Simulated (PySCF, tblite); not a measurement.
# C7H13AsO3, a cluster of ions: infrared bands, interaction energy, NMR shifts and core binding energies, part 3 of 3

tblite 0.8.0 and PySCF 2.14.0. Atoms count from 0, parts from 1. Earlier steps stand in the parts before.

## 6. Core-electron binding energies: SCAN, X2C

What the job is given:

```
{"job": {"kind": "xps", "holes": 3}, "charge": 0, "multiplicity": 1, "parts": [{"atoms": "0-18", "charge": 1, "multiplicity": 1}, {"atoms": "19-23", "charge": -1, "multiplicity": 1}]}
C     -0.221896    -3.184054     0.450050
C      0.520605    -2.286103     0.165917
C      1.423656    -1.207505    -0.142804
As     0.464786     0.497655     0.143413
C     -0.979247     0.098460    -1.147748
C     -0.555118     0.452827     1.787343
C      0.692212     2.341072    -0.441188
H     -0.854827    -3.987889     0.685631
H      1.730285    -1.227846    -1.194137
H      2.309439    -1.260717     0.489561
H     -1.366695    -0.910824    -1.014464
H     -1.803017     0.805497    -1.038385
H     -0.589504     0.185615    -2.164787
H     -1.418775     1.112905     1.686580
H      0.071294     0.777839     2.616098
H     -0.900890    -0.567749     1.960594
H      1.250374     2.918587     0.290604
H      1.224325     2.351213    -1.391950
H     -0.312877     2.752751    -0.565163
O      4.394181     1.428838     1.331385
C      3.205537     1.100991     0.757692
O      2.232830     0.971817     1.557612
O      3.156766     0.951114    -0.450795
H      4.268856     1.509057     2.286621
```

With the program's defaults for keys left out, this is: delta-SCF UKS SCAN, pcX-2 on the ionised atom, pcseg-1 elsewhere, spin-free X2C.

Output:

```text
ground state, core basis on atom 2 (C), 263 functions
  cycle   1  E = -2755.23909106  |g| = 1.20e+00
  cycle   2  E = -2754.75554536  |g| = 1.96e+00
  cycle   3  E = -2755.51816947  |g| = 3.21e-01
  cycle   4  E = -2755.53939724  |g| = 8.58e-02
  cycle   5  E = -2755.54022796  |g| = 5.58e-02
  cycle   6  E = -2755.54084640  |g| = 1.94e-02
  cycle   7  E = -2755.54092522  |g| = 9.56e-03
  cycle   8  E = -2755.54094566  |g| = 2.15e-03
  cycle   9  E = -2755.54094451  |g| = 1.07e-03
  cycle  10  E = -2755.54094650  |g| = 5.10e-04
  cycle  11  E = -2755.54094591  |g| = 1.09e-04
  E(ground) = -2755.47084686 Eh
hole in C 1s of atom 2
  cycle   1  E = -2744.24273735  |g| = 1.52e+00
  cycle   2  E = -2741.49145904  |g| = 2.72e+00
  cycle   3  E = -2744.49640162  |g| = 8.16e-01
  cycle   4  E = -2744.66296511  |g| = 5.83e-01
  cycle   5  E = -2744.80477385  |g| = 2.42e-01
  cycle   6  E = -2744.83062726  |g| = 7.54e-02
  cycle   7  E = -2744.83259845  |g| = 3.22e-02
  cycle   8  E = -2744.83294339  |g| = 1.57e-02
  cycle   9  E = -2744.83303344  |g| = 8.92e-03
  cycle  10  E = -2744.83307345  |g| = 3.88e-03
  cycle  11  E = -2744.83308731  |g| = 2.55e-03
  cycle  12  E = -2744.83309974  |g| = 1.42e-03
  cycle  13  E = -2744.83310542  |g| = 1.10e-03
  cycle  14  E = -2744.83311011  |g| = 6.78e-04
  cycle  15  E = -2744.83311307  |g| = 5.72e-04
  cycle  16  E = -2744.83311469  |g| = 2.59e-04
  E(ion) = -2744.76214961 Eh   <S^2> = 0.7755   hole on atom = 1.000   binding energy = 291.398 eV
ground state, core basis on atom 4 (C), 263 functions
  cycle   1  E = -2755.53905992  |g| = 5.73e-02
  cycle   2  E = -2755.53896054  |g| = 2.54e-02
  cycle   3  E = -2755.53892708  |g| = 2.82e-02
  cycle   4  E = -2755.53911598  |g| = 7.38e-03
  cycle   5  E = -2755.53913217  |g| = 1.07e-03
  cycle   6  E = -2755.53913045  |g| = 4.14e-04
  E(ground) = -2755.46858497 Eh
hole in C 1s of atom 4
  cycle   1  E = -2744.28953116  |g| = 1.51e+00
  cycle   2  E = -2738.46064286  |g| = 3.06e+00
  cycle   3  E = -2744.43698008  |g| = 9.46e-01
  cycle   4  E = -2744.78874700  |g| = 4.48e-01
  cycle   5  E = -2744.83537403  |g| = 3.00e-01
  cycle   6  E = -2744.86835806  |g| = 1.10e-01
  cycle   7  E = -2744.87235310  |g| = 5.02e-02
  cycle   8  E = -2744.87335386  |g| = 1.42e-02
  cycle   9  E = -2744.87342509  |g| = 7.33e-03
  cycle  10  E = -2744.87344750  |g| = 3.74e-03
  cycle  11  E = -2744.87345219  |g| = 1.96e-03
  cycle  12  E = -2744.87345417  |g| = 6.17e-04
  cycle  13  E = -2744.87345639  |g| = 2.48e-04
  E(ion) = -2744.80201619 Eh   <S^2> = 0.7685   hole on atom = 1.000   binding energy = 290.252 eV
ground state, core basis on atom 21 (O), 263 functions
  cycle   1  E = -2755.56741392  |g| = 1.06e-01
  cycle   2  E = -2755.56439429  |g| = 1.39e-01
  cycle   3  E = -2755.56700436  |g| = 7.20e-02
  cycle   4  E = -2755.56790550  |g| = 1.69e-02
  cycle   5  E = -2755.56797155  |g| = 2.74e-03
  cycle   6  E = -2755.56797239  |g| = 7.30e-04
  cycle   7  E = -2755.56796894  |g| = 2.19e-04
  E(ground) = -2755.49405558 Eh
hole in O 1s of atom 21
  cycle   1  E = -2735.00906554  |g| = 2.24e+00
  cycle   2  E = -2734.07425481  |g| = 2.50e+00
  cycle   3  E = -2735.57557824  |g| = 8.43e-01
  cycle   4  E = -2735.70290460  |g| = 6.26e-01
  cycle   5  E = -2735.84004799  |g| = 2.01e-01
  cycle   6  E = -2735.85534196  |g| = 7.28e-02
  cycle   7  E = -2735.85722935  |g| = 2.03e-02
  cycle   8  E = -2735.85733737  |g| = 1.37e-02
  cycle   9  E = -2735.85742900  |g| = 4.47e-03
  cycle  10  E = -2735.85743754  |g| = 1.21e-03
  cycle  11  E = -2735.85743832  |g| = 4.45e-04
  E(ion) = -2735.78438825 Eh   <S^2> = 0.7626   hole on atom = 1.000   binding energy = 536.327 eV

== part 1 alone, relaxed ==
ground state, core basis on atom 2 (C), 202 functions
  cycle   1  E = -2490.79406288  |g| = 6.17e-01
  cycle   2  E = -2490.70148030  |g| = 8.14e-01
  cycle   3  E = -2490.88463034  |g| = 2.14e-01
  cycle   4  E = -2490.89579404  |g| = 7.76e-02
  cycle   5  E = -2490.89725444  |g| = 2.22e-02
  cycle   6  E = -2490.89738217  |g| = 4.14e-03
  cycle   7  E = -2490.89738724  |g| = 2.13e-03
  cycle   8  E = -2490.89738416  |g| = 6.63e-04
  cycle   9  E = -2490.89738498  |g| = 1.09e-04
  E(ground) = -2490.81100503 Eh
hole in C 1s of atom 2
  cycle   1  E = -2479.43259620  |g| = 1.51e+00
  cycle   2  E = -2478.30838466  |g| = 2.05e+00
  cycle   3  E = -2479.76620350  |g| = 6.87e-01
  cycle   4  E = -2479.86773410  |g| = 5.14e-01
  cycle   5  E = -2480.00915836  |g| = 1.01e-01
  cycle   6  E = -2480.01343319  |g| = 3.49e-02
  cycle   7  E = -2480.01405463  |g| = 9.03e-03
  cycle   8  E = -2480.01410533  |g| = 4.63e-03
  cycle   9  E = -2480.01412907  |g| = 2.19e-03
  cycle  10  E = -2480.01414233  |g| = 1.60e-03
  cycle  11  E = -2480.01415311  |g| = 1.19e-03
  cycle  12  E = -2480.01416125  |g| = 8.85e-04
  cycle  13  E = -2480.01416402  |g| = 4.91e-04
  E(ion) = -2479.92718241 Eh   <S^2> = 0.7743   hole on atom = 1.000   binding energy = 296.164 eV
ground state, core basis on atom 4 (C), 202 functions
  cycle   1  E = -2490.89607953  |g| = 5.71e-02
  cycle   2  E = -2490.89602533  |g| = 2.18e-02
  cycle   3  E = -2490.89600309  |g| = 2.35e-02
  cycle   4  E = -2490.89614688  |g| = 2.29e-03
  cycle   5  E = -2490.89614948  |g| = 1.35e-03
  cycle   6  E = -2490.89615079  |g| = 2.50e-04
  E(ground) = -2490.80980940 Eh
hole in C 1s of atom 4
  cycle   1  E = -2479.46292059  |g| = 1.51e+00
  cycle   2  E = -2477.13764145  |g| = 2.26e+00
  cycle   3  E = -2479.69747895  |g| = 7.23e-01
  cycle   4  E = -2479.97784884  |g| = 3.39e-01
  cycle   5  E = -2479.98695989  |g| = 3.12e-01
  cycle   6  E = -2480.03541108  |g| = 9.66e-02
  cycle   7  E = -2480.03989145  |g| = 1.42e-02
  cycle   8  E = -2480.03999164  |g| = 6.85e-03
  cycle   9  E = -2480.04001402  |g| = 2.36e-03
  cycle  10  E = -2480.04001869  |g| = 9.93e-04
  cycle  11  E = -2480.04001940  |g| = 3.00e-04
  E(ion) = -2479.95256885 Eh   <S^2> = 0.7679   hole on atom = 1.000   binding energy = 295.441 eV

== part 2 alone, relaxed ==
ground state, core basis on atom 2 (O), 92 functions
  cycle   1  E = -264.26985622  |g| = 1.19e+00
  cycle   2  E = -263.81004400  |g| = 1.98e+00
  cycle   3  E = -264.50839916  |g| = 2.60e-01
  cycle   4  E = -264.51926724  |g| = 1.03e-01
  cycle   5  E = -264.52086488  |g| = 3.81e-02
  cycle   6  E = -264.52106914  |g| = 2.02e-02
  cycle   7  E = -264.52112687  |g| = 9.64e-03
  cycle   8  E = -264.52114541  |g| = 5.20e-04
  cycle   9  E = -264.52114546  |g| = 5.93e-05
  E(ground) = -264.53061381 Eh
hole in O 1s of atom 2
  cycle   1  E = -244.19292188  |g| = 2.22e+00
  cycle   2  E = -243.47938027  |g| = 2.38e+00
  cycle   3  E = -244.75255024  |g| = 8.17e-01
  cycle   4  E = -244.87256681  |g| = 5.90e-01
  cycle   5  E = -244.99363185  |g| = 1.66e-01
  cycle   6  E = -245.00246991  |g| = 7.44e-02
  cycle   7  E = -245.00445355  |g| = 1.32e-02
  cycle   8  E = -245.00452374  |g| = 3.25e-03
  cycle   9  E = -245.00452835  |g| = 7.01e-04
  cycle  10  E = -245.00452833  |g| = 1.98e-04
  E(ion) = -245.01563057 Eh   <S^2> = 0.7626   hole on atom = 1.000   binding energy = 531.030 eV
```

Wall time 3.1 min (1 thread of Intel Xeon Platinum 8259CL at 2.50GHz, shared host); peak memory 1 GiB.

Binding energies by hole, beside the orbital energy of the ground state; the difference holds orbital relaxation and, for a density functional, its self-interaction error:

| hole | stands for | environment | ΔSCF (eV) | −ε (eV) | ⟨S²⟩ |
| --- | --- | --- | --- | --- | --- |
| C1s on C2 | C2 | carbon bonded to C, As, 2 H | 291.40 | 275.1 | 0.776 |
| C1s on C4 | C4 | carbon bonded to As, 3 H | 290.25 | 273.8 | 0.768 |
| O1s on O21 | O21 | oxygen bonded to C | 536.33 | 515.4 | 0.763 |

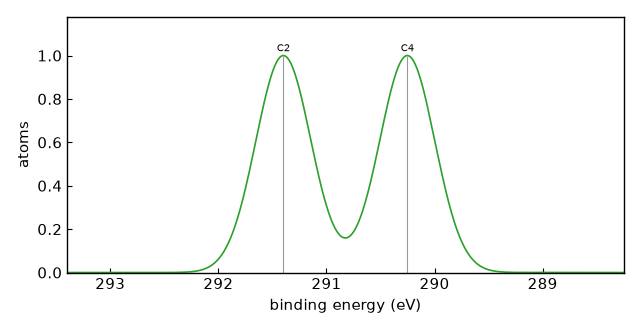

The C1s photoelectron lines, weighted by the number of atoms. Only 2 of the 7 C atoms are covered by sound results. Lines are broadened to a width of 0.60 eV (Gaussian).

Against the parts alone, each relaxed by itself:

| hole | alone (eV) | in the cluster | change (eV) |
| --- | --- | --- | --- |
| C1s on C2 | 296.16 | 291.40 | -4.77 |
| C1s on C4 | 295.44 | 290.25 | -5.19 |
| O1s on O21 | 531.03 | 536.33 | +5.30 |

## 7. Counterpoise and decomposition: PBE0/def2-SVP

Settings changed since step 6:

```diff
@@ -1,2 +1,2 @@
-{"job": {"kind": "xps", "holes": 3}, "charge": 0, "multiplicity": 1, "parts": [{"atoms": "0-18", "charge": 1, "multiplicity": 1}, {"atoms": "19-23", "charge": -1, "multiplicity": 1}]}
+{"job": {"kind": "inter", "xc": "PBE0", "basis": "def2-SVP", "grid": 3}, "charge": 0, "multiplicity": 1, "parts": [{"atoms": "0-18", "charge": 1, "multiplicity": 1}, {"atoms": "19-23", "charge": -1, "multiplicity": 1}]}
 C     -0.221896    -3.184054     0.450050
```

Level: PBE0/def2-SVP interaction energy, counterpoise and uncorrected, gas phase.

Output:

```text
part 1, own basis, geometry of the cluster
coarse grid: 68080 points
cycle   1  E = -2470.3273142009  dE =  7.341e-02  |g| = 5.335e-01  |ddm| = 4.430e+00
cycle   2  E = -2470.2717094417  dE =  5.560e-02  |g| = 7.143e-01  |ddm| = 1.387e+00
cycle   3  E = -2470.3916062052  dE = -1.199e-01  |g| = 1.384e-01  |ddm| = 8.526e-01
cycle   4  E = -2470.3957199670  dE = -4.114e-03  |g| = 6.322e-02  |ddm| = 1.576e-01
cycle   5  E = -2470.3966729493  dE = -9.530e-04  |g| = 1.075e-02  |ddm| = 5.648e-02
cycle   6  E = -2470.3967000727  dE = -2.712e-05  |g| = 2.650e-03  |ddm| = 1.350e-02
cycle   7  E = -2470.3967018587  dE = -1.786e-06  |g| = 6.576e-04  |ddm| = 3.155e-03
final grid: 222832 points
cycle   8  E = -2470.3967606556  dE = -3.943e-08  |g| = 7.763e-04  |ddm| = 4.463e-03
cycle   9  E = -2470.3967605182  dE =  1.374e-07  |g| = 1.046e-03  |ddm| = 1.851e-03
cycle  10  E = -2470.3967608159  dE = -2.977e-07  |g| = 1.302e-04  |ddm| = 1.064e-03
cycle  11  E = -2470.3967608198  dE = -3.879e-09  |g| = 3.324e-05  |ddm| = 1.241e-04
cycle  12  E = -2470.3967608201  dE = -2.906e-10  |g| = 5.148e-06  |ddm| = 3.304e-05
converged SCF energy = -2470.3967608201

part 2, own basis, geometry of the cluster
coarse grid: 4968 points
cycle   1  E = -263.6484079608  dE =  7.557e-01  |g| = 1.170e+00  |ddm| = 2.500e+00
cycle   2  E = -263.3911072957  dE =  2.573e-01  |g| = 1.668e+00  |ddm| = 2.243e+00
cycle   3  E = -263.8950387494  dE = -5.039e-01  |g| = 1.906e-01  |ddm| = 1.450e+00
cycle   4  E = -263.9014396798  dE = -6.401e-03  |g| = 6.021e-02  |ddm| = 1.744e-01
cycle   5  E = -263.9020213195  dE = -5.816e-04  |g| = 2.000e-02  |ddm| = 5.092e-02
cycle   6  E = -263.9020926690  dE = -7.135e-05  |g| = 6.899e-03  |ddm| = 1.889e-02
cycle   7  E = -263.9021013012  dE = -8.632e-06  |g| = 1.851e-03  |ddm| = 6.556e-03
final grid: 66176 points
cycle   8  E = -263.9545544596  dE = -5.487e-06  |g| = 9.568e-03  |ddm| = 1.677e-02
cycle   9  E = -263.9545358083  dE =  1.865e-05  |g| = 1.395e-02  |ddm| = 1.629e-02
cycle  10  E = -263.9545701755  dE = -3.437e-05  |g| = 1.274e-03  |ddm| = 1.011e-02
cycle  11  E = -263.9545704738  dE = -2.984e-07  |g| = 2.033e-04  |ddm| = 1.006e-03
cycle  12  E = -263.9545704803  dE = -6.458e-09  |g| = 9.042e-05  |ddm| = 2.102e-04
cycle  13  E = -263.9545704817  dE = -1.390e-09  |g| = 3.881e-05  |ddm| = 9.976e-05
cycle  14  E = -263.9545704820  dE = -2.854e-10  |g| = 3.505e-06  |ddm| = 2.915e-05
converged SCF energy = -263.9545704820

part 1, own basis, relaxed alone
coarse grid: 68080 points
cycle   1  E = -2470.3616794529  dE =  5.469e-02  |g| = 5.180e-01  |ddm| = 4.396e+00
cycle   2  E = -2470.3350994269  dE =  2.658e-02  |g| = 6.301e-01  |ddm| = 1.257e+00
cycle   3  E = -2470.4192640431  dE = -8.416e-02  |g| = 1.414e-01  |ddm| = 7.165e-01
cycle   4  E = -2470.4238104329  dE = -4.546e-03  |g| = 5.276e-02  |ddm| = 1.538e-01
cycle   5  E = -2470.4244549370  dE = -6.445e-04  |g| = 9.456e-03  |ddm| = 4.491e-02
cycle   6  E = -2470.4244740396  dE = -1.910e-05  |g| = 1.453e-03  |ddm| = 1.097e-02
cycle   7  E = -2470.4244745346  dE = -4.951e-07  |g| = 5.273e-04  |ddm| = 1.964e-03
final grid: 222832 points
cycle   8  E = -2470.4244548024  dE = -4.311e-09  |g| = 6.605e-04  |ddm| = 2.397e-03
cycle   9  E = -2470.4244547287  dE =  7.374e-08  |g| = 8.411e-04  |ddm| = 1.389e-03
cycle  10  E = -2470.4244549153  dE = -1.866e-07  |g| = 3.302e-05  |ddm| = 7.933e-04
cycle  11  E = -2470.4244549155  dE = -1.683e-10  |g| = 1.520e-05  |ddm| = 3.827e-05
converged SCF energy = -2470.4244549155

part 2, own basis, relaxed alone
coarse grid: 4968 points
cycle   1  E = -263.6617367785  dE =  6.834e-01  |g| = 1.158e+00  |ddm| = 2.501e+00
cycle   2  E = -263.4391251229  dE =  2.226e-01  |g| = 1.615e+00  |ddm| = 2.033e+00
cycle   3  E = -263.9028288265  dE = -4.637e-01  |g| = 1.465e-01  |ddm| = 1.255e+00
cycle   4  E = -263.9065719715  dE = -3.743e-03  |g| = 5.540e-02  |ddm| = 1.455e-01
cycle   5  E = -263.9070675122  dE = -4.955e-04  |g| = 1.792e-02  |ddm| = 4.685e-02
cycle   6  E = -263.9071303830  dE = -6.287e-05  |g| = 4.376e-03  |ddm| = 1.612e-02
cycle   7  E = -263.9071332809  dE = -2.898e-06  |g| = 2.047e-03  |ddm| = 4.463e-03
final grid: 66176 points
cycle   8  E = -263.9598737245  dE = -5.494e-06  |g| = 1.011e-02  |ddm| = 1.678e-02
cycle   9  E = -263.9598527282  dE =  2.100e-05  |g| = 1.478e-02  |ddm| = 1.643e-02
cycle  10  E = -263.9598913990  dE = -3.867e-05  |g| = 1.395e-03  |ddm| = 1.018e-02
cycle  11  E = -263.9598917546  dE = -3.556e-07  |g| = 2.133e-04  |ddm| = 1.106e-03
cycle  12  E = -263.9598917624  dE = -7.853e-09  |g| = 8.623e-05  |ddm| = 2.289e-04
cycle  13  E = -263.9598917637  dE = -1.248e-09  |g| = 3.709e-05  |ddm| = 8.146e-05
cycle  14  E = -263.9598917639  dE = -2.534e-10  |g| = 4.616e-06  |ddm| = 2.978e-05
converged SCF energy = -263.9598917639

cluster
final grid: 289000 points
cycle   1  E = -2734.5446815515  dE = -6.600e-02  |g| = 2.629e-01  |ddm| = 1.988e+00
cycle   2  E = -2734.5195130268  dE =  2.517e-02  |g| = 4.241e-01  |ddm| = 8.123e-01
cycle   3  E = -2734.5612741113  dE = -4.176e-02  |g| = 8.492e-02  |ddm| = 4.421e-01
cycle   4  E = -2734.5629287541  dE = -1.655e-03  |g| = 1.744e-02  |ddm| = 9.888e-02
cycle   5  E = -2734.5629863976  dE = -5.764e-05  |g| = 7.715e-03  |ddm| = 1.978e-02
cycle   6  E = -2734.5629978650  dE = -1.147e-05  |g| = 3.086e-03  |ddm| = 8.880e-03
cycle   7  E = -2734.5629996049  dE = -1.740e-06  |g| = 1.093e-03  |ddm| = 3.429e-03
cycle   8  E = -2734.5629998322  dE = -2.273e-07  |g| = 3.091e-04  |ddm| = 1.234e-03
cycle   9  E = -2734.5629998500  dE = -1.779e-08  |g| = 7.992e-05  |ddm| = 3.054e-04
cycle  10  E = -2734.5629998514  dE = -1.359e-09  |g| = 2.618e-05  |ddm| = 1.589e-04
cycle  11  E = -2734.5629998515  dE = -1.601e-10  |g| = 6.318e-06  |ddm| = 3.083e-05
converged SCF energy = -2734.5629998515

part 1 in the basis of the cluster
final grid: 289000 points
cycle   1  E = -2470.3982509355  dE = -1.488e-03  |g| = 3.530e-03  |ddm| = 3.765e-01
cycle   2  E = -2470.3982537820  dE = -2.847e-06  |g| = 2.261e-03  |ddm| = 1.449e-02
cycle   3  E = -2470.3982549204  dE = -1.138e-06  |g| = 1.273e-03  |ddm| = 4.496e-03
cycle   4  E = -2470.3982552490  dE = -3.286e-07  |g| = 6.207e-04  |ddm| = 1.608e-03
cycle   5  E = -2470.3982553375  dE = -8.854e-08  |g| = 2.018e-04  |ddm| = 6.373e-04
cycle   6  E = -2470.3982553452  dE = -7.708e-09  |g| = 1.121e-05  |ddm| = 1.768e-04
cycle   7  E = -2470.3982553453  dE = -2.910e-11  |g| = 6.676e-06  |ddm| = 1.808e-05
converged SCF energy = -2470.3982553453

part 2 in the basis of the cluster
final grid: 289000 points
cycle   1  E = -263.9688553804  dE = -1.428e-02  |g| = 4.241e-02  |ddm| = 9.184e-01
cycle   2  E = -263.9689416458  dE = -8.627e-05  |g| = 4.454e-02  |ddm| = 8.387e-02
cycle   3  E = -263.9692874206  dE = -3.458e-04  |g| = 1.365e-02  |ddm| = 4.538e-02
cycle   4  E = -263.9693202080  dE = -3.279e-05  |g| = 4.098e-03  |ddm| = 1.333e-02
cycle   5  E = -263.9693230199  dE = -2.812e-06  |g| = 1.785e-03  |ddm| = 4.638e-03
cycle   6  E = -263.9693236321  dE = -6.122e-07  |g| = 2.128e-04  |ddm| = 1.499e-03
cycle   7  E = -263.9693236392  dE = -7.055e-09  |g| = 9.702e-05  |ddm| = 2.326e-04
cycle   8  E = -263.9693236410  dE = -1.810e-09  |g| = 1.502e-05  |ddm| = 8.688e-05
cycle   9  E = -263.9693236411  dE = -5.679e-11  |g| = 9.602e-07  |ddm| = 2.657e-05
converged SCF energy = -263.9693236411

Interaction energy (kcal/mol)
  counterpoise     -122.628
  uncorrected      -132.821
  dispersion part     0.000
  deformation        20.717
  binding          -101.911

Decomposition of the uncorrected value (kcal/mol)
  electrostatic    -138.302
  Pauli              58.389
  orbital           -52.908
  dispersion          0.000

Charge of each part in the cluster: 0.787 -0.787
```

Wall time 3.5 min (1 thread of Intel Xeon Platinum 8259CL at 2.50GHz, shared host); peak memory 0.92 GiB.

Counterpoise interaction energy: -122.6 kcal/mol.

## 8. Side by side

Energies in kcal/mol, with wall time:

| run | counterpoise | BSSE | electrostatic | Pauli | orbital | dispersion | time |
| --- | --- | --- | --- | --- | --- | --- | --- |
| PBE0-D3(BJ)/def2-SVP | -126.4 | 10.19 | -138.3 | 58.39 | -52.91 | -3.78 | 2.7 min |
| PBE0/def2-SVP | -122.6 | 10.19 | -138.3 | 58.39 | -52.91 | – | 3.5 min |

## 9. Summary of results

The summary covers parts 1 to 3.

| quantity | value |
| --- | --- |
| binding energy (GFN2-xTB) | -114.3 kcal/mol (rough: tight binding is poor for bare ions) |
| strongest single infrared mode (GFN2-xTB) | 1327 cm⁻¹ |
| interaction energy, counterpoise (PBE0-D3(BJ)/def2-SVP) | -126.4 kcal/mol |
| superposition error | 10.19 kcal/mol |
| binding energy (with deformation) | -106.0 kcal/mol |
| ΔG of binding, 298 K, 1 atm (xTB thermal terms) | -90.2 kcal/mol |
| 13C shifts against TMS (PBE0/pcSseg-1) | 166.0, 85.5, 83.3, 41.1, 36.4, 16.0, 14.7 ppm |
| 1H shifts against TMS (PBE0/pcSseg-1) | 4.59, 3.94, 3.51, 3.43, 2.39, 2.35, 2.27, 1.97, 1.91, 1.50, 1.01, 0.93, 0.36 ppm |
| 75As shifts against AsH3 (PBE0/pcSseg-1) | 644 ppm |
| 17O shifts against H2O (PBE0/pcSseg-1) | 307.8, 286.6, 163.9 ppm |
| largest proton shift on binding | H23, +2.23 ppm |
| C1s binding energies, SCAN/pcX-2 (standing for 2 of 7 atoms) | C2 291.40, C4 290.25 eV |
| O1s binding energies, SCAN/pcX-2 (standing for 1 of 3 atoms) | O21 536.33 eV |
| range of the interaction energy over the runs of this table | -126.4 to -122.6 kcal/mol |

**Reading.** In the structure that the search hands on, at its xTB geometry, the leading contact, judged by the atoms' radii, is As3···O21 (pnictogen bond, 2.31 Å). No mode is imaginary at GFN2-xTB; the softest lies at 35 cm⁻¹. Of the attraction, electrostatic 71 %, orbital 27 %, dispersion 2 %; Pauli repulsion takes back 58.39 kcal/mol. With harmonic xTB thermal terms the free energy of binding in the gas phase is about -90.2 kcal/mol; soft modes make that rough. The geometry is that of tight binding, not a minimum at this level, so the binding values are rough. On binding (GIAO PBE0/pcSseg-1 NMR shielding, non-relativistic, gas phase), H23 moves most among the protons, 2.23 ppm downfield. The C1s levels kept as sound span 1.15 eV, from C4 (carbon bonded to As, 3 H) up to C2 (carbon bonded to C, As, 2 H). Only 2 of the 7 C atoms are covered by sound results. The interaction energy runs from -126.4 (PBE0-D3(BJ)/def2-SVP) to -122.6 kcal/mol (PBE0/def2-SVP). Some runs hold a dispersion term and some don't. Spin-orbit coupling is left out, which matters for shieldings and couplings at and beside the heavy atoms.
